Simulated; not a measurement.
# Zn(0001) film, 1 layer, flat: channels in plane against thickness, part 2 of 2

Wanted: in-plane conductance by layer count, from Zn(0001) film, 1 layer, flat.

unnamed code; plane-wave DFT, PBE, PAW files; ballistic transport by layer matching (Landauer), zero bias.

So far, lead conductance per cell (G₀): step 2 (with 1 layer) 1.01.

### 6. With 5 layers, thickness 12.367 A

The film grows to 5 layers.

System of this step: Zn(0001) film, 5 layers, flat. The cell holds 10 atoms: 10 Zn. Its edges and angles: a = 20.893 Å, b = 2.665 Å, c = 4.616 Å, α = 90.0°, β = 90.0°, γ = 90.0°. It derives from Zn. Vacuum lies along a. The structure's axis is c.

Contents of input.yaml:

```yaml
crystal:
  lattice:
    - [20.8934, 0.0, 0.0]
    - [0.0, 2.6648, 0.0]
    - [0.0, 0.0, 4.615568992]
  atoms:
    - { symbol: Zn, position: [0.2153790192, 0.0, 0.0] }
    - { symbol: Zn, position: [0.2153790192, 0.5, 0.5] }
    - { symbol: Zn, position: [0.3337585075, 0.0, 0.3333333333] }
    - { symbol: Zn, position: [0.3337585075, 0.5, 0.8333333333] }
    - { symbol: Zn, position: [0.4521379957, 0.0, 0.0] }
    - { symbol: Zn, position: [0.4521379957, 0.5, 0.5] }
    - { symbol: Zn, position: [0.570517484, 0.0, 0.3333333333] }
    - { symbol: Zn, position: [0.570517484, 0.5, 0.8333333333] }
    - { symbol: Zn, position: [0.6888969722, 0.0, 0.0] }
    - { symbol: Zn, position: [0.6888969722, 0.5, 0.5] }
kpoints:
  mp_grid: { grid: [1, 16, 9] }
hamiltonian:
  xc: pbe
scf:
  occupations: { method: fermi_dirac, width: 0.1 }
output:
  transmission:
    leads: [[0, 0]]
    kmesh: [1, 46]
    e_range: [-0.27, 0.27]
    de: 0.036
```

Run with:

```bash
> dft run input.yaml --threads 4 --pin off --max-ram 8192MiB --backend cpu --events-out ev --progress --plain --runs-dir out
```

Numbers of over 12 decimals in the logs are rounded to 6 here.

The log of the run:

```text
[...]
Crystal: 10 atoms, lattice volume = 256.980 Å³
Basis set: ecut = 420 eV, 5047 PW (Γ)
Bands: 72, of which v1, the nominal top of the filled ones, is band 60 counted from 1 (59 counted from 0)
Symmetry: 8 space group operations
[...]
k-points: 45 of 144 (time reversal used)
[...]
k-point 44: bands = [... 56 lower, 3.4506, 3.4506, 3.5124, 3.5124, 5.3452, 5.3452, 5.6152, 5.6152, ... 8 higher]
--- Transmission ---
  basis      : 497 plane waves across, 6 finite elements along
  points     : 24, standing for a mesh of 1 x 46
[...]
crystal 0  : Zn10, at the sites [0, 0], period 4.6156 Å: whole cells are its period
[...]
filled         : 15.1 meV over the level at which it is neutral
    channels       : 3.086957e0 a spin
[...]
[key lines of the parts left out:]
SCF converged after 7 iterations
Free energy (F): -33189.836025 eV
Fermi energy:    4.904501 eV
```

It took 20 min on 4 threads of Arm Neoverse V2, shared host; peak memory 3.1 GiB; 77 min of CPU time.

Numbers from this step:

```
free energy                                    : -33189.8360 eV
energy at zero smearing                        : -33189.7969 eV
Fermi energy                                   : 4.905 eV
cell area                                      : 55.68 Å²
open channels per spin nearest the Fermi level : 3.130
estimated errors of the lead's conductance     : 0, 10.8, 0.7 % (band edges, k-mesh, distance from neutral)
lead conductance per cell                      : 3.069 G₀
```

Per spin. The open channels, zone mean, lead by energy, zero at the Fermi level:

```tsv
energy (eV)	open channels, zone mean, lead
-0.270	3.59
-0.234	3.28
-0.198	3.24
-0.162	3.33
-0.126	3.28
-0.090	3.11
-0.054	3.09
-0.018	3.13
0.018	3.09
0.054	2.91
0.090	3.04
0.126	3
0.162	3.04
0.198	3.13
0.234	3
0.270	2.78
```

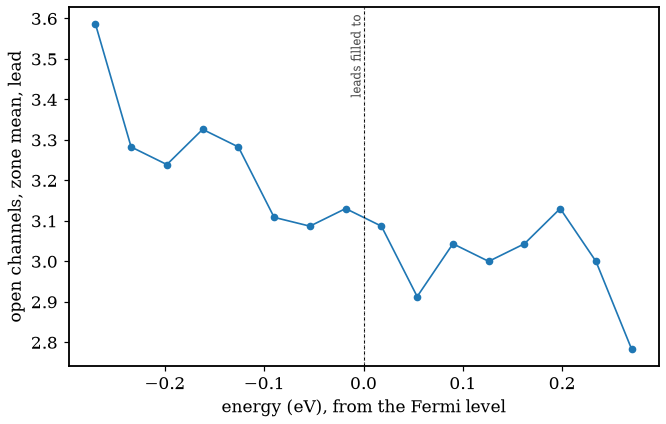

Open channels, zone mean, lead against energy.

The lead conductance per cell is 3.07 G₀, 24 % over the 2.47 G₀ of the last finished run.

### 7. Cost and result by level

Times are for 4 threads of Arm Neoverse V2, shared host. The runs compared:

```tsv
no.	layers	lead conductance per cell (G₀)	time	memory (GiB)
1	1	1.009	1.7 min	0.86
2	2	1.624	3.7 min	1.3
3	3	2.280	7.3 min	1.8
4	4	2.468	13 min	2.4
5	5	3.069	20 min	3.1
```

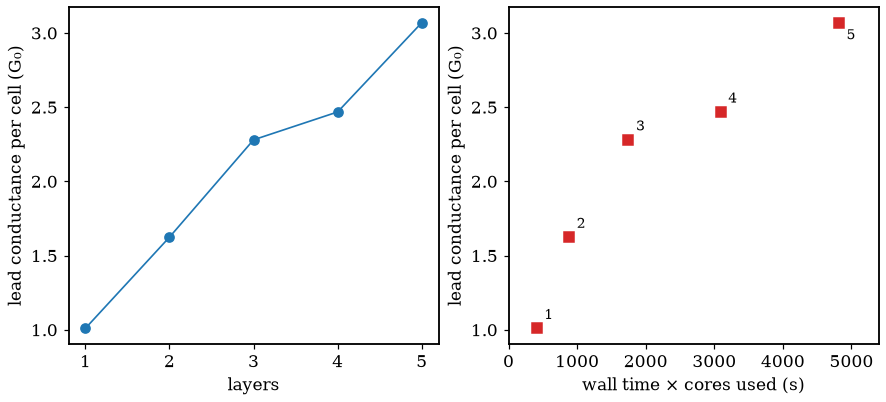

The series as plots; the last panel sets the first result against cost, with the runs numbered as in the table.

The runs together. Open channels, zone mean against energy, zero at the Fermi level:

```tsv
energy (eV)	1	2	3	4	5
-0.270	0.978	1.67	2.54	2.89	3.59
-0.234	0.978	1.67	2.41	2.76	3.28
-0.198	0.978	1.67	2.33	2.89	3.24
-0.162	0.978	1.76	2.24	2.72	3.33
-0.126	1.02	1.72	2.24	2.76	3.28
-0.090	1.02	1.72	2.33	2.67	3.11
-0.054	1.02	1.63	2.37	2.59	3.09
-0.018	1.02	1.67	2.33	2.46	3.13
0.018	1.02	1.59	2.28	2.5	3.09
0.054	0.935	1.5	2.24	2.41	2.91
0.090	0.935	1.54	2.11	2.46	3.04
0.126	0.935	1.54	2.07	2.54	3
0.162	0.935	1.54	1.98	2.37	3.04
0.198	0.935	1.59	2.02	2.28	3.13
0.234	0.935	1.59	2.02	2.33	3
0.270	0.935	1.41	1.98	2.24	2.78
```

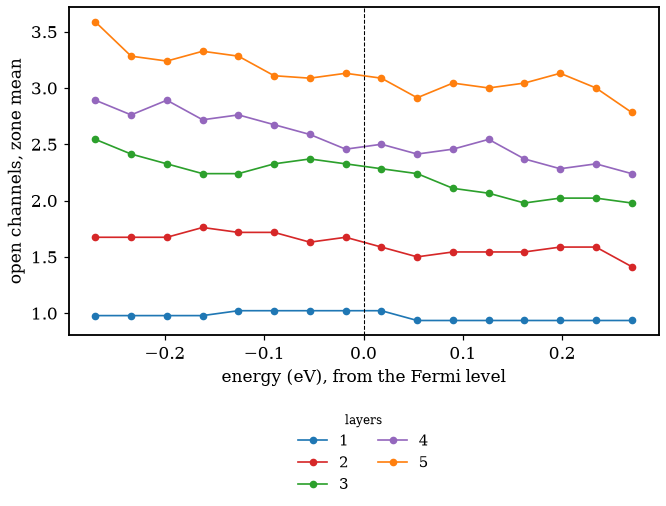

Open channels, zone mean, plotted against energy.

### 8. What came out

```yaml
conductance_per_cell_1_layer: 1.01 G₀
conductance_per_cell_2_layers: 1.62 G₀
conductance_per_cell_3_layers: 2.28 G₀
conductance_per_cell_4_layers: 2.47 G₀
conductance_per_cell_5_layers: 3.07 G₀
```

In words: The conductance per cell width goes from 1.01 G0 at 1 to 3.07 G0 at 5 layers. Over the film's own cross-section (layers × spacing × width) the conductance runs from 1.2 to 0.72×10¹⁵ S/m²; that nominal section leaves out the charge that spills into the vacuum, which flatters the thinnest films. The gains from one thickness to the next are 0.61, 0.66, 0.19 and 0.60 G0 per added layer; their spread isn't beyond the error estimates. The film repeats perfectly along the current, so nothing scatters; its faces are clean and not relaxed. The program's error estimates for the conductances, leads' steps apart, run from 10 to 17 %.

[Logs are printed without paths, hosts, clocks, repeated set-up lines and the standing remarks that a program may print on its own settings, such as how far it seeks lower states.]

[Hosts, paths, dates, database ids (printed as entryN), source tags and the programs' standing remarks are cut or masked in the printed files.]
